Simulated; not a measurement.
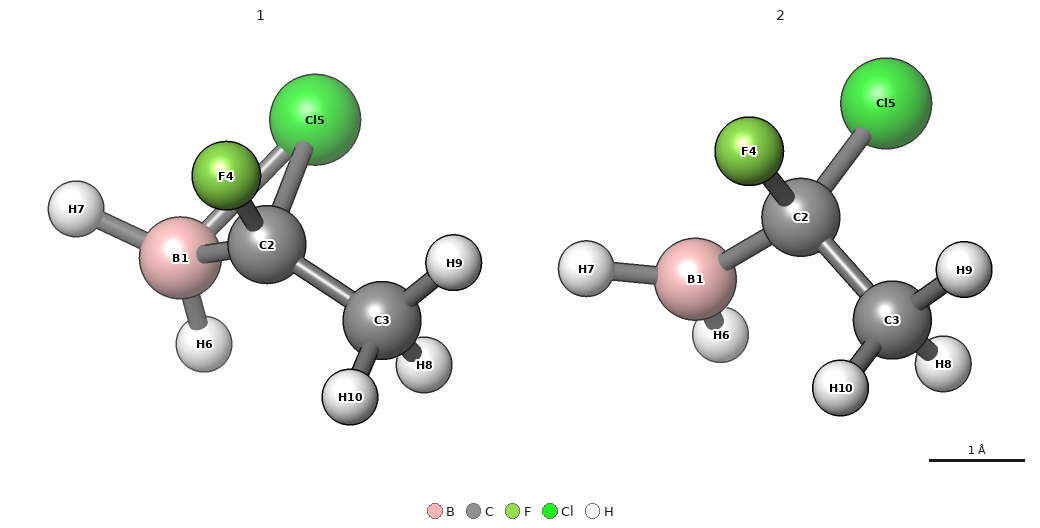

Two geometries of C2H5BClF (coarse preliminary run), drawn at one scale. One is the start of a relaxation, the other its converged end. Style: ball-and-stick. Shown at a tilt.

The calculation used RKS PBE-D4/def2-SVP. (force threshold 0.03 eV/Å; at most 200 steps)

**Which one is relaxed?**

Structure 1 is the relaxed one. The start comes from a force field. The largest move after the best rigid fit is that of H7, 0.75 Å. Largest moves by element: H 0.75 Å, Cl 0.64 Å, C 0.41 Å, F 0.32 Å, B 0.29 Å. Near-neighbour distances that change, for instance: B1–Cl5 2.735 → 2.049 Å, C2–Cl5 1.787 → 2.078 Å, C2–F4 1.413 → 1.336 Å, C2–C3 1.528 → 1.494 Å. Bond angles that change, for instance: B1–C2–Cl5 110.5° → 66.7°, B1–C2–C3 109.3° → 128.0°, B1–C2–F4 110.9° → 119.4°. Over 11 accepted moves (13 points after the start) the energy falls by 0.613 eV. The largest force component goes from 1.8 to 0.0091 eV/Å. The line search rejected the trial steps at points 9, 12 of the run, counted from 0. Cost: 15 s on 4 threads of Arm Neoverse V2 (shared host).
